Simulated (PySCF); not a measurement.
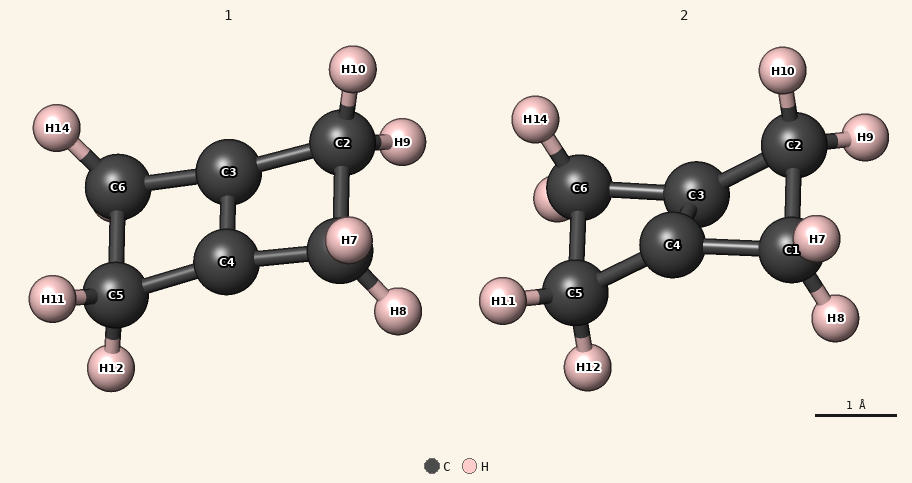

Two geometries of C6H8, drawn at one scale. One is the start of a relaxation, the other its converged end. Style: ball-and-stick. Shown at a tilt.

Computed with PySCF, PBE0-D3(BJ)/def2-SVP geometry optimisation, gas phase. 

Which of the two is the end point?

Answer. Structure 1 is the relaxed one. The start comes from MMFF94s. The atom that moves furthest after the best rigid fit is a C atom (0.41 Å). Largest moves by element: C 0.41 Å, H 0.34 Å. Near-neighbour distances that change, for instance: C–C 1.376 → 1.321 Å, C–C 1.562 → 1.590 Å, C–C 1.502 → 1.521 Å, C–H 1.095 → 1.103 Å. Bond angles that change, for instance: C–C–C 148.9° → 169.3°, C–C–C 88.2° → 95.1°, C–C–C 90.5° → 95.1°. Among other motions, torsion angles change about C–C by about 25°, C–C by about 25°. After 17 geometry steps the energy has fallen by 1.778 eV.

Timing: the PBE0-D3(BJ)/def2-SVP geometry optimisation behind this (14 atoms in its input) needed 69 s (wall time) on one thread (processor not recorded).
